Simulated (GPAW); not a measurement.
## Property calculation, with input and output: CuNH₄O

CuNH₄O (Cu(NH3)(OH)), SMILES [NH3]->[Cu][OH], computed with PBE/real-space grid, RKS, dispersion D3(0), scalar-relativistic datasets (GPAW 26.7.0).

The geometry comes from this level: GFN2-xTB.

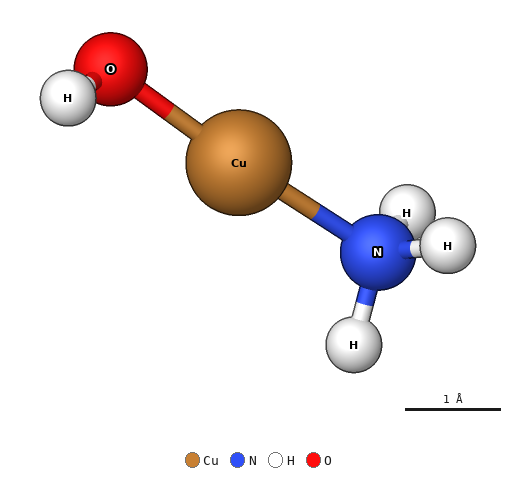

**Figure 1.** The structure as given in the input (ball-and-stick view, seen at a tilt). Sticks mark near contacts. Bond lengths as drawn: Cu–N 1.83 Å, Cu–O 1.72 Å, H–N 1.02 Å and H–O 0.96 Å.

Input (run.py):
```python
from ase.calculators.mixing import SumCalculator
from ase.io.zmatrix import parse_zmatrix
from dftd3.ase import DFTD3
from gpaw import GPAW

system = parse_zmatrix("""
Cu
N 1 1.832552
H 2 1.016472 1 106.9779
H 2 1.016393 3 110.25059 1 119.12229
H 2 1.016187 4 110.41957 3 -122.02816
O 1 1.71628 3 150.10465 2 179.11819
H 6 0.956387 1 112.19206 3 177.09834
""")
system.center(vacuum=5.0)

dft = GPAW(mode='fd',
           h=0.18,
           xc='PBE',
           occupations={'name': 'fermi-dirac', 'width': 0.01},
           maxiter=100,
           txt='molecule.txt')
system.calc = SumCalculator([DFTD3(method='PBE', damping='d3zero'), dft])

energy = system.get_potential_energy()
print(f'Energy                  {energy:.5f} eV')
forces = system.get_forces()
print('Forces (eV/Ang)')
for symbol, f in zip(system.symbols, forces):
    print(f'{symbol:2} {f[0]:9.4f} {f[1]:9.4f} {f[2]:9.4f}')
homo, lumo = dft.get_homo_lumo()
print(f'HOMO = {homo:.3f} eV')
print(f'LUMO: {lumo:.3f} eV')
print(f'Gap                     {lumo - homo:.3f} eV')
```

Launch command:
```bash
python run.py > run.log
```

Log:
```
Energy                  -33.11924 eV
Forces (eV/Ang)
Cu    0.4219   -0.1232   -0.0081
N     0.3010   -0.0515    0.0096
H     0.3846    0.2189   -0.0037
H     0.3486   -0.0895   -0.1677
H     0.3582   -0.0963    0.1768
O    -1.4010    0.8184    0.0580
H    -0.4199   -0.6718   -0.0443
HOMO = -4.285 eV
LUMO: -1.529 eV
Gap                     2.755 eV
```

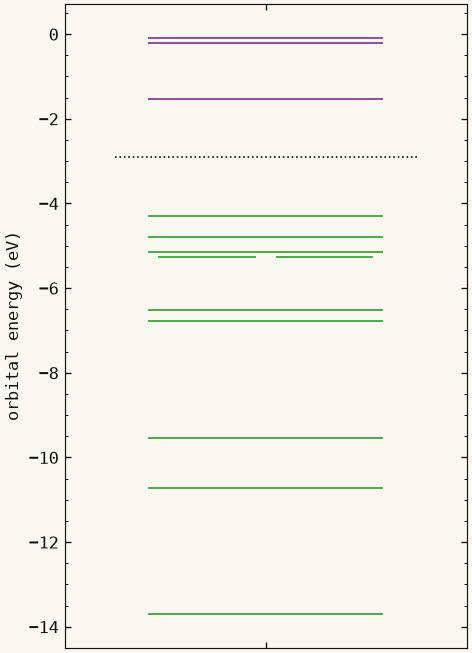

**Figure 2.** Orbital energies near the frontier; the dotted line parts filled from empty levels, and levels within 0.02 eV of each other stand side by side. Highest filled −4.28 eV, lowest empty −1.53 eV, 2.75 eV apart.

Summary:

| quantity | value |
| --- | --- |
| outcome | converged |
| energy relative to the program's reference atoms | −33.1192 eV |
| dispersion energy | −0.001488 hartree |
| largest force | 1.624 eV/Å |
| HOMO | −4.28 eV |
| LUMO | −1.53 eV |
| dipole moment | 6.62 D |
| hardware | 1 thread of Intel Xeon @ 2.70GHz, 189 GiB of memory available, shared host |
| wall time | 59 s |
| peak memory | 0.95 GiB |
